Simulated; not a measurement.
# Se on Mo(110): change of the work function, part 2 of 6

Wanted: Δφ(θ) for Se/Mo(110), starting from the longbridge site.

Plane-wave DFT, PBE, built-in PAW (the session's first sound run).

So far, work function, upper face (eV): step 2 (the clean slab) 4.60.

### 3. The covered slab, k-mesh 4×4×1, coverage 0.111 ML

System of this step: Se/Mo(110). The cell holds 37 atoms: 36 Mo and 1 Se. Cell: a = 8.184 Å, b = 8.184 Å, c = 27.031 Å, α = 90.0°, β = 90.0°, γ = 70.5°. Vacuum lies along c.

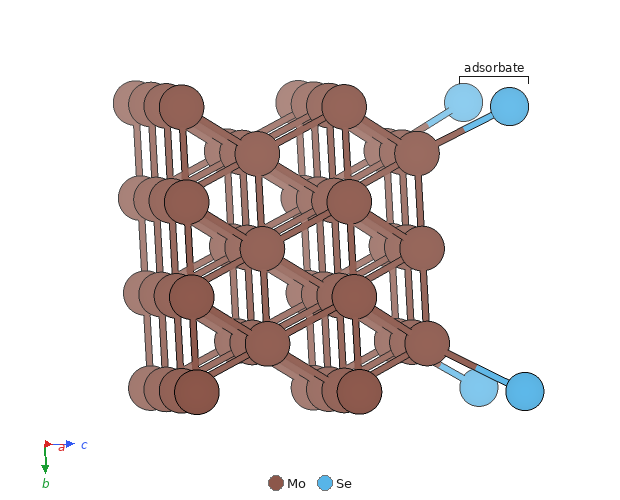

The cell of this step (molybdenum brown, selenium blue). Some periodic images of atoms are drawn too.

The clean slab as it ended is repeated in the plane and the adsorbate is set on one face; the cell's size fixes the coverage, and the k-mesh shrinks with it to keep the sampling density about even. Adsorbate and upper layers relax, since the dipole depends on the height.

File input.yaml:

```yaml
crystal:
  lattice:
    - [6.6821590821, -4.725, 0.0]
    - [6.6821590821, 4.725, 0.0]
    - [0.0, 0.0, 27.0307508342]
  atoms:
    - { symbol: Mo, position: [0.0, 0.0, 0.3329541253] }
    - { symbol: Mo, position: [0.1666666667, 0.1666666667, 0.4153560672] }
    - { symbol: Mo, position: [0.0, 0.0, 0.4985805316] }
    - { symbol: Mo, position: [0.1666666667, 0.1666666667, 0.5779772061] }
    - { symbol: Mo, position: [0.0, 0.3333333333, 0.3329541253] }
    - { symbol: Mo, position: [0.1666666667, 0.5, 0.4153560672] }
    - { symbol: Mo, position: [0.0, 0.3333333333, 0.4985805316] }
    - { symbol: Mo, position: [0.1666666667, 0.5, 0.5779772061] }
    - { symbol: Mo, position: [0.0, 0.6666666667, 0.3329541253] }
    - { symbol: Mo, position: [0.1666666667, 0.8333333333, 0.4153560672] }
    - { symbol: Mo, position: [0.0, 0.6666666667, 0.4985805316] }
    - { symbol: Mo, position: [0.1666666667, 0.8333333333, 0.5779772061] }
    - { symbol: Mo, position: [0.3333333333, 0.0, 0.3329541253] }
    - { symbol: Mo, position: [0.5, 0.1666666667, 0.4153560672] }
    - { symbol: Mo, position: [0.3333333333, 0.0, 0.4985805316] }
    - { symbol: Mo, position: [0.5, 0.1666666667, 0.5779772061] }
    - { symbol: Mo, position: [0.3333333333, 0.3333333333, 0.3329541253] }
    - { symbol: Mo, position: [0.5, 0.5, 0.4153560672] }
    - { symbol: Mo, position: [0.3333333333, 0.3333333333, 0.4985805316] }
    - { symbol: Mo, position: [0.5, 0.5, 0.5779772061] }
    - { symbol: Mo, position: [0.3333333333, 0.6666666667, 0.3329541253] }
    - { symbol: Mo, position: [0.5, 0.8333333333, 0.4153560672] }
    - { symbol: Mo, position: [0.3333333333, 0.6666666667, 0.4985805316] }
    - { symbol: Mo, position: [0.5, 0.8333333333, 0.5779772061] }
    - { symbol: Mo, position: [0.6666666667, 0.0, 0.3329541253] }
    - { symbol: Mo, position: [0.8333333333, 0.1666666667, 0.4153560672] }
    - { symbol: Mo, position: [0.6666666667, 0.0, 0.4985805316] }
    - { symbol: Mo, position: [0.8333333333, 0.1666666667, 0.5779772061] }
    - { symbol: Mo, position: [0.6666666667, 0.3333333333, 0.3329541253] }
    - { symbol: Mo, position: [0.8333333333, 0.5, 0.4153560672] }
    - { symbol: Mo, position: [0.6666666667, 0.3333333333, 0.4985805316] }
    - { symbol: Mo, position: [0.8333333333, 0.5, 0.5779772061] }
    - { symbol: Mo, position: [0.6666666667, 0.6666666667, 0.3329541253] }
    - { symbol: Mo, position: [0.8333333333, 0.8333333333, 0.4153560672] }
    - { symbol: Mo, position: [0.6666666667, 0.6666666667, 0.4985805316] }
    - { symbol: Mo, position: [0.8333333333, 0.8333333333, 0.5779772061] }
    - { symbol: Se, position: [0.0, 0.0, 0.6670458747] }
kpoints:
  mp_grid: { grid: [4, 4, 1] }
hamiltonian:
  xc: pbe
scf:
  occupations: { method: fermi_dirac, width: 0.1 }
  convergence: { dr2_threshold: 1.0e-08 }
efield:
  axis: 3
  dipole_correction: true
  ramp_position: 0.97
  ramp_width: 0.06
relax:
  f_tol: 0.02
  max_steps: 60
  constraints:
    - { sites: [0, 1, 4, 5, 8, 9, 12, 13, 16, 17, 20, 21, 24, 25, 28, 29, 32, 33] }
output:
  bader: true
  write_potential: true
  write_density: true
  volumetric_format: npy
```

Started as:

```bash
> dft run input.yaml --threads 4 --pin off --max-ram 12288MiB --backend cpu --events-out ev --progress --plain --runs-dir out
```

Numbers of over 12 decimals in the logs are rounded to 6 here.

The program printed:

```text
[...]
Crystal: 37 atoms, lattice volume = 1706.895 Å³
Basis set: ecut = 420 eV, 33383 PW (Γ), exchange–correlation on 120×120×384 points (8 copies of the dense FFT grid, shifted against one another)
Bands: 312, of which v1, the nominal top of the filled ones, is band 260 counted from 1 (259 counted from 0)
Symmetry: 4 space group operations
[...]
k-points: 7 of 16
[...]
SCF iter   1: F=—  HF=-183866.047984 eV  |F-HF|=—  |Δ(HF+E_count)|=         —  Δρ=3.77e-3  dr2=1.10e0  ethr=1.77e-3  p=-0.006 e·Å  D=-5.85e-4 V/Å  ΔV_dip=0.02 eV  dr2_dipole=2.60e-2  V_vac-E_F(+/−)=4.84/4.83 eV  ⟨swp⟩=10.0  Hψ=11073  notcnv=0
[...]
SCF iter  10: F=-183866.008939 eV  HF=-183866.008939 eV  |F-HF|=1.49e-8  |Δ(HF+E_count)|=   5.64e-8  Δρ=3.16e-7  dr2=2.79e-9  ethr=1.92e-12  p=-0.087 e·Å  D=-9.25e-3 V/Å  ΔV_dip=0.25 eV  dr2_dipole=6.24e-13  V_vac-E_F(+/−)=4.92/4.67 eV  ⟨swp⟩=10.9  Hψ=15183  notcnv=0
SCF 1 converged in 10 iterations: F = -183866.008939 eV  dr2 = 2.79e-9
[...]
relax step   1: F+E_penalty+E_count = -183866.00893860 eV  Δ(F+E_penalty+E_count) = +0.000e0 eV  max|allowed force component| = 3.047e0 eV/Å  Δτ_max = 0.0000 Å  (10 SCF iters, accepted)
[...]
SCF iter  10: F=-183866.683508 eV  HF=-183866.683508 eV  |F-HF|=7.86e-9  |Δ(HF+E_count)|=   2.09e-8  Δρ=2.80e-7  dr2=2.07e-9  ethr=1.92e-12  p=-0.030 e·Å  D=-3.22e-3 V/Å  ΔV_dip=0.09 eV  dr2_dipole=2.80e-12  V_vac-E_F(+/−)=4.76/4.67 eV  ⟨swp⟩=10.3  Hψ=15300  notcnv=0
SCF 2 converged in 10 iterations: F = -183866.683508 eV  dr2 = 2.07e-9
relax step   2: F+E_penalty+E_count = -183866.68350837 eV  Δ(F+E_penalty+E_count) = -6.746e-1 eV  max|allowed force component| = 1.966e0 eV/Å  Δτ_max = 0.1949 Å  (10 SCF iters, accepted)
SCF iter   1: F=—  HF=-183866.963174 eV  |F-HF|=—  |Δ(HF+E_count)|=         —  Δρ=2.13e-3  dr2=1.08e-1  ethr=3.66e-4  p=-0.030 e·Å  D=-3.22e-3 V/Å  ΔV_dip=0.09 eV  dr2_dipole=2.37e-3  V_vac-E_F(+/−)=4.76/4.67 eV  ⟨swp⟩=5.1  Hψ=4898  notcnv=0
[...]
SCF iter   9: F=-183866.944181 eV  HF=-183866.944181 eV  |F-HF|=1.79e-8  |Δ(HF+E_count)|=   3.82e-8  Δρ=3.67e-7  dr2=5.09e-9  ethr=1.92e-12  p=0.009 e·Å  D=9.87e-4 V/Å  ΔV_dip=-0.03 eV  dr2_dipole=1.06e-10  V_vac-E_F(+/−)=4.65/4.68 eV  ⟨swp⟩=10.9  Hψ=15702  notcnv=0
SCF 3 converged in 9 iterations: F = -183866.944181 eV  dr2 = 5.09e-9
relax step   3: F+E_penalty+E_count = -183866.94418106 eV  Δ(F+E_penalty+E_count) = -2.607e-1 eV  max|allowed force component| = 3.874e-1 eV/Å  Δτ_max = 0.1938 Å  (9 SCF iters, accepted)
[...]
relax step   4: F+E_penalty+E_count = -183866.98039462 eV  Δ(F+E_penalty+E_count) = -3.621e-2 eV  max|allowed force component| = 1.853e-1 eV/Å  Δτ_max = 0.1167 Å  (9 SCF iters, accepted)
[...]
relax step   5: F+E_penalty+E_count = -183866.99123082 eV  Δ(F+E_penalty+E_count) = -1.084e-2 eV  max|allowed force component| = 2.637e-2 eV/Å  Δτ_max = 0.0257 Å  (8 SCF iters, accepted)
SCF iter   1: F=—  HF=-183866.988624 eV  |F-HF|=—  |Δ(HF+E_count)|=         —  Δρ=1.81e-4  dr2=1.09e-3  ethr=1.30e-6  p=0.018 e·Å  D=1.90e-3 V/Å  ΔV_dip=-0.05 eV  dr2_dipole=8.26e-5  V_vac-E_F(+/−)=4.63/4.68 eV  ⟨swp⟩=2.0  Hψ=3457  notcnv=0
[...]
SCF iter   7: F=-183866.991444 eV  HF=-183866.991444 eV  |F-HF|=5.41e-9  |Δ(HF+E_count)|=   3.50e-8  Δρ=2.61e-7  dr2=2.55e-9  ethr=1.92e-12  p=0.018 e·Å  D=1.90e-3 V/Å  ΔV_dip=-0.05 eV  dr2_dipole=1.36e-10  V_vac-E_F(+/−)=4.63/4.68 eV  ⟨swp⟩=10.3  Hψ=14181  notcnv=0
SCF 6 converged in 7 iterations: F = -183866.991444 eV  dr2 = 2.55e-9
relax step   6: F+E_penalty+E_count = -183866.99144407 eV  Δ(F+E_penalty+E_count) = -2.133e-4 eV  max|allowed force component| = 1.184e-2 eV/Å  Δτ_max = 0.0050 Å  (7 SCF iters, accepted)
NSCF: frozen V_eff on 7 k-points
[...]
WARN: The input density's exchange-correlation potential varies sharply where the density is thin. Do not read a vacuum level from v_tot or v_xc, or from such a field of the output density. On a cell that repeats whose density bears no net charge and no dipole along the vacuum's axis use v_es (v_loc + v_h of the components); under efield.dipole_correction with no amplitude use v_es + v_field, which holds any external [...]
SCF converged after 7 iterations
Free energy (F): -183866.991444 eV
[...]
Internal energy: -183865.967874 eV  (E = F + TS)
E sigma→0 (E₀):  -183866.479659 eV
Entropy (-TS):   -1.023571 eV (-27.664 meV/atom)
Fermi energy:    4.109257 eV
Dipole field:    D = 0.001903 V/Å  (p = 0.017951 e·Å, saw-weighted, corrected)
Work function:   Φ+ = 4.6294 eV   Φ− = 4.6809 eV
[...]
--- Forces (eV/Å), atoms counted from 1 ---
  atom   1  Mo     0.00000000     0.00000000     0.48734509
  atom   2  Mo    -0.03062324     0.00000000    -0.45367445
  atom   3  Mo     0.00000000     0.00000000    -0.00519353
  atom   4  Mo     0.00388609     0.00000000     0.00215932
  atom   5  Mo     0.01766813    -0.02465021     0.49385308
  atom   6  Mo    -0.12051438    -0.00279926    -0.57371844
  atom   7  Mo     0.00242840     0.00367738    -0.00153604
  atom   8  Mo    -0.00094969     0.00144874    -0.00010295
  atom   9  Mo    -0.01766813     0.02465021     0.49385308
  atom  10  Mo     0.00000000     0.01706698    -0.43195402
  atom  11  Mo    -0.00242840    -0.00367738    -0.00153604
  atom  12  Mo     0.00000000    -0.00504772     0.00182689
  atom  13  Mo     0.01766813     0.02465021     0.49385308
  atom  14  Mo    -0.12051438     0.00279926    -0.57371844
  atom  15  Mo     0.00242840    -0.00367738    -0.00153604
  atom  16  Mo    -0.00094969    -0.00144874    -0.00010295
  atom  17  Mo     0.01768454     0.00000000     0.52437442
  atom  18  Mo     0.00000000     0.00000000    -0.43633885
  atom  19  Mo     0.00221508     0.00000000    -0.00012215
  atom  20  Mo     0.00000000     0.00000000    -0.01184189
  atom  21  Mo     0.00000000     0.04017997     0.49956733
  atom  22  Mo     0.12051438    -0.00279926    -0.57371844
  atom  23  Mo     0.00000000     0.00258157     0.00216016
  atom  24  Mo     0.00094969     0.00144874    -0.00010295
  atom  25  Mo    -0.01766813    -0.02465021     0.49385308
  atom  26  Mo     0.00000000    -0.01706698    -0.43195402
  atom  27  Mo    -0.00242840     0.00367738    -0.00153604
  atom  28  Mo     0.00000000     0.00504772     0.00182689
  atom  29  Mo     0.00000000    -0.04017997     0.49956733
  atom  30  Mo     0.12051438     0.00279926    -0.57371844
  atom  31  Mo     0.00000000    -0.00258157     0.00216016
  atom  32  Mo     0.00094969    -0.00144874    -0.00010295
  atom  33  Mo    -0.01768454     0.00000000     0.52437442
  atom  34  Mo     0.03062324     0.00000000    -0.45367445
  atom  35  Mo    -0.00221508     0.00000000    -0.00012215
  atom  36  Mo    -0.00388609     0.00000000     0.00215932
  atom  37  Se     0.00000000     0.00000000     0.00336834
  max |Σ_I F_I| component: 3.29e-6 eV/Å
--- Band table (eV; the first three rows and the last of 7) ---
  k-point 0: bands = [... 256 lower, 4.0025, 4.0800, 4.1798, 4.2508, 4.4161, 4.4192, 4.4781, 4.6233, ... 48 higher]
  k-point 1: bands = [... 256 lower, 4.0139, 4.0299, 4.2250, 4.2988, 4.3644, 4.4179, 4.4518, 4.4946, ... 48 higher]
  k-point 2: bands = [... 256 lower, 4.0196, 4.0380, 4.0973, 4.1213, 4.1686, 4.2366, 4.3210, 4.4011, ... 48 higher]
  k-point 6: bands = [... 256 lower, 3.6029, 3.6256, 3.6378, 3.6813, 3.6887, 3.8129, 3.8930, 3.9317, ... 48 higher]
--- Relaxed structure (6 steps of the walk, 6 accepted, 0 SCFs on fresh bases) ---
  F+E_penalty+E_count = -183866.99144407 eV   max|allowed force component| = 1.184e-2 eV/Å
  atoms:
    - { symbol: Mo, position: [0.0, 0.0, 0.332954] }
    - { symbol: Mo, position: [0.1666666667, 0.1666666667, 0.415356] }
    - { symbol: Mo, position: [0.0, 0.0, 0.498339] }
    - { symbol: Mo, position: [0.165025, 0.165025, 0.580969] }
    - { symbol: Mo, position: [2.7755575615628914e-17, 0.333333, 0.332954] }
    - { symbol: Mo, position: [0.166667, 0.5, 0.415356] }
    - { symbol: Mo, position: [-0.00109797, 0.332797, 0.499149] }
    - { symbol: Mo, position: [0.165368, 0.497428, 0.578039] }
    - { symbol: Mo, position: [0.0, 0.6666666667, 0.332954] }
    - { symbol: Mo, position: [0.166667, 0.8333333333, 0.415356] }
    - { symbol: Mo, position: [0.00109797, 0.667203, 0.499149] }
    - { symbol: Mo, position: [0.174904, 0.825096, 0.578156] }
    - { symbol: Mo, position: [0.333333, 2.7755575615628914e-17, 0.332954] }
    - { symbol: Mo, position: [0.5, 0.166667, 0.415356] }
    - { symbol: Mo, position: [0.332797, -0.00109797, 0.499149] }
    - { symbol: Mo, position: [0.497428, 0.165368, 0.578039] }
    - { symbol: Mo, position: [0.333333, 0.333333, 0.332954] }
    - { symbol: Mo, position: [0.5, 0.5, 0.415356] }
    - { symbol: Mo, position: [0.331730, 0.331730, 0.498888] }
    - { symbol: Mo, position: [0.5, 0.5, 0.576358] }
    - { symbol: Mo, position: [0.3333333333, 0.666667, 0.332954] }
    - { symbol: Mo, position: [0.500000, 0.833333, 0.415356] }
    - { symbol: Mo, position: [0.336088, 0.663912, 0.496980] }
    - { symbol: Mo, position: [0.502572, 0.834632, 0.578039] }
    - { symbol: Mo, position: [0.6666666667, 0.0, 0.332954] }
    - { symbol: Mo, position: [0.8333333333, 0.166667, 0.415356] }
    - { symbol: Mo, position: [0.667203, 0.00109797, 0.499149] }
    - { symbol: Mo, position: [0.825096, 0.174904, 0.578156] }
    - { symbol: Mo, position: [0.666667, 0.3333333333, 0.332954] }
    - { symbol: Mo, position: [0.833333, 0.500000, 0.415356] }
    - { symbol: Mo, position: [0.663912, 0.336088, 0.496980] }
    - { symbol: Mo, position: [0.834632, 0.502572, 0.578039] }
    - { symbol: Mo, position: [0.6666666667, 0.6666666667, 0.332954] }
    - { symbol: Mo, position: [0.8333333333, 0.8333333333, 0.415356] }
    - { symbol: Mo, position: [0.668270, 0.668270, 0.498888] }
    - { symbol: Mo, position: [0.834975, 0.834975, 0.580969] }
    - { symbol: Se, position: [0.0, 0.0, 0.649199] }
--- Bader charges: 37 sites ---
  site symbol  charge [e]  shift [e]
     0     Mo     -0.0552     0.0000
     1     Mo      0.0518     0.0000
     2     Mo      0.0488     0.0000
     3     Mo      0.1059     0.0000
     4     Mo     -0.0524     0.0000
     5     Mo      0.0470     0.0000
     6     Mo      0.0636     0.0000
     7     Mo     -0.0403     0.0000
     8     Mo     -0.0524     0.0000
     9     Mo      0.0501     0.0000
    10     Mo      0.0636     0.0000
    11     Mo      0.1102     0.0002
    12     Mo     -0.0524     0.0000
    13     Mo      0.0470     0.0000
    14     Mo      0.0636     0.0000
    15     Mo     -0.0403     0.0000
    16     Mo     -0.0525     0.0000
    17     Mo      0.0504     0.0000
    18     Mo      0.0604     0.0000
    19     Mo     -0.0329     0.0000
    20     Mo     -0.0553     0.0000
    21     Mo      0.0470     0.0000
    22     Mo      0.0343     0.0001
    23     Mo     -0.0403     0.0000
    24     Mo     -0.0524     0.0000
    25     Mo      0.0501     0.0000
    26     Mo      0.0636     0.0000
    27     Mo      0.1102     0.0002
    28     Mo     -0.0553     0.0000
    29     Mo      0.0470     0.0000
    30     Mo      0.0343     0.0001
    31     Mo     -0.0403     0.0000
    32     Mo     -0.0525     0.0000
    33     Mo      0.0518     0.0000
    34     Mo      0.0604     0.0000
    35     Mo      0.1059     0.0000
    36     Se     -0.6930     0.0004
  estimated error of the sums over rays = 6.8e-4 e
```

The job ended after 17 min (4 threads of Arm Neoverse V2, shared host; peak memory 9.7 GiB; 69 min of CPU time).

Relaxation path:

| step | energy less that of the first step (eV) | largest force component (eV/Å) |
| --- | --- | --- |
| 1 | 0.0000 | 3.0469 |
| 2 | -0.6746 | 1.9665 |
| 3 | -0.9352 | 0.3874 |
| 4 | -0.9715 | 0.1853 |
| 5 | -0.9823 | 0.0264 |
| 6 | -0.9825 | 0.0118 |

Forces are held to the 4 operations that the run works with; a distortion that breaks them can't arise in this run.

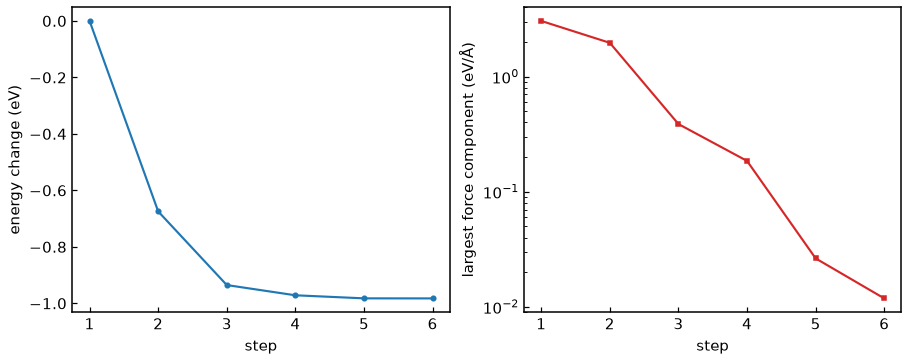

Energy and largest force along the relaxation.

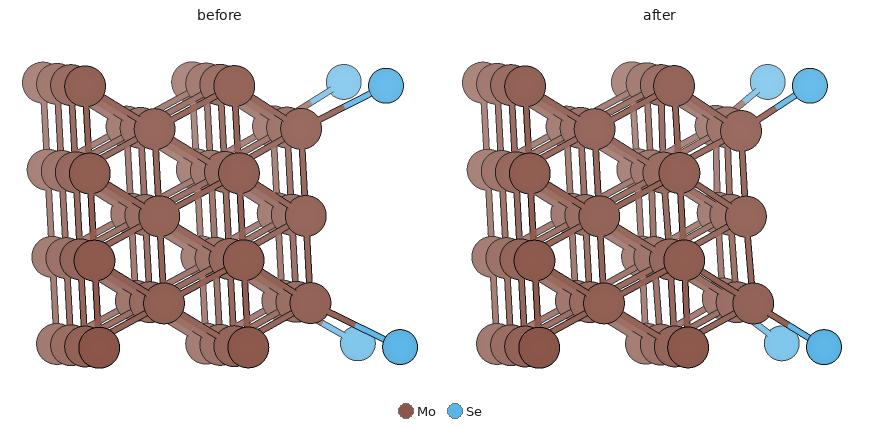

The structure before and after the relaxation, drawn at the same scale.

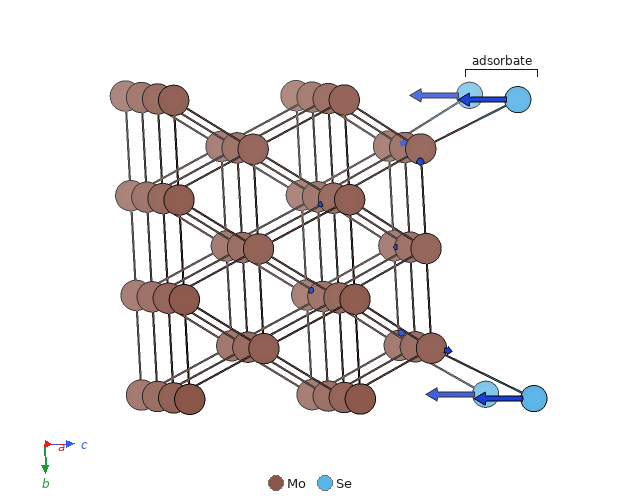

Displacements in the relaxation, exaggerated; the longest in the cell stands for 0.48 Å. Some periodic images of atoms are drawn too.

The atoms that moved most (Å):

| atom | dx | dy | dz | length |
| --- | --- | --- | --- | --- |
| Se37 | 0.000 | 0.000 | -0.482 | 0.482 |
| Mo4 | -0.022 | 0.000 | 0.081 | 0.084 |
| Mo36 | 0.022 | 0.000 | 0.081 | 0.084 |
| Mo12 | 0.000 | -0.078 | 0.005 | 0.078 |
| Mo28 | 0.000 | 0.078 | 0.005 | 0.078 |
| Mo23 | 0.000 | -0.026 | -0.043 | 0.050 |
| Mo31 | 0.000 | 0.026 | -0.043 | 0.050 |
| Mo20 | 0.000 | 0.000 | -0.044 | 0.044 |

The relaxed structure:

```xyz
37
Lattice="6.6822 -4.7250 0.0000 6.6822 4.7250 0.0000 0.0000 0.0000 27.0308" Properties=species:S:1:pos:R:3
Mo    0.0000    0.0000    9.0000
Mo    2.2274    0.0000   11.2274
Mo    0.0000    0.0000   13.4705
Mo    2.2054    0.0000   15.7040
Mo    2.2274    1.5750    9.0000
Mo    4.4548    1.5750   11.2274
Mo    2.2165    1.5777   13.4924
Mo    4.4289    1.5690   15.6248
Mo    4.4548    3.1500    9.0000
Mo    6.6822    3.1500   11.2274
Mo    4.4657    3.1473   13.4924
Mo    6.6822    3.0722   15.6280
Mo    2.2274   -1.5750    9.0000
Mo    4.4548   -1.5750   11.2274
Mo    2.2165   -1.5777   13.4924
Mo    4.4289   -1.5690   15.6248
Mo    4.4548    0.0000    9.0000
Mo    6.6822    0.0000   11.2274
Mo    4.4333    0.0000   13.4853
Mo    6.6822    0.0000   15.5794
Mo    6.6822    1.5750    9.0000
Mo    8.9095    1.5750   11.2274
Mo    6.6822    1.5490   13.4338
Mo    8.9354    1.5690   15.6248
Mo    4.4548   -3.1500    9.0000
Mo    6.6822   -3.1500   11.2274
Mo    4.4657   -3.1473   13.4924
Mo    6.6822   -3.0722   15.6280
Mo    6.6822   -1.5750    9.0000
Mo    8.9095   -1.5750   11.2274
Mo    6.6822   -1.5490   13.4338
Mo    8.9354   -1.5690   15.6248
Mo    8.9095    0.0000    9.0000
Mo   11.1369    0.0000   11.2274
Mo    8.9310    0.0000   13.4853
Mo   11.1589    0.0000   15.7040
Se    0.0000    0.0000   17.5483
```

Numbers from this step:

```yaml
energy_at_zero_smearing: -183866.4797 eV
work_function_upper_face: 4.629 eV
work_function_lower_face: 4.681 eV
dipole_along_the_normal: 0.01795 e·Å
step_between_the_vacuum_levels: -0.05144 eV
```

Running mean over 2.227 Å of the planar mean; the ramp of the sawtooth is left out. The electron's electrostatic potential energy less the Fermi level by z:

| z (Å) | electron's electrostatic potential energy less the Fermi level (eV) |
| --- | --- |
| 4 | 4.68 |
| 5 | 4.67 |
| 6 | 4.54 |
| 7 | 3.18 |
| 8 | -5.99 |
| 9 | -12.4 |
| 10 | -12.7 |
| 11 | -12.9 |
| 12 | -12.7 |
| 13 | -12.8 |
| 14 | -13.3 |
| 15 | -13.2 |
| 16 | -11.8 |
| 17 | -2.46 |
| 18 | 3.13 |
| 19 | 4.24 |
| 20 | 4.60 |
| 21 | 4.63 |
| 22 | 4.63 |
| 23 | 4.63 |

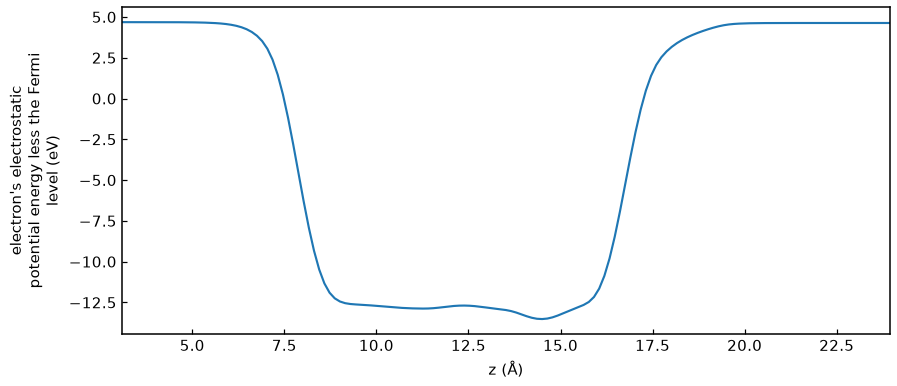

Electron's electrostatic potential energy less the Fermi level against z.

The relaxation took 6 steps and lowered the energy by 0.98 eV; the largest force on the free atoms ends at 0.012 eV/Å.

The covered face has 4.63 eV, +0.03 eV against the clean one; the bare back face has moved by -0.01 eV, a measure of how thin the slab is.

(Part 2 of 6 ends here.)

[Logs are printed without paths, hosts, clocks, repeated set-up lines and the standing remarks that a program may print on its own settings, such as how far it seeks lower states.]

[Hosts, paths, dates, database ids (printed as entryN), source tags and the programs' standing remarks are cut or masked in the printed files.]

[Maps of the electrostatic potential energy from the program leave out the sawtooth potential of an applied field or a dipole correction, so their vacuum need not be flat; planar profiles and work functions include it.]
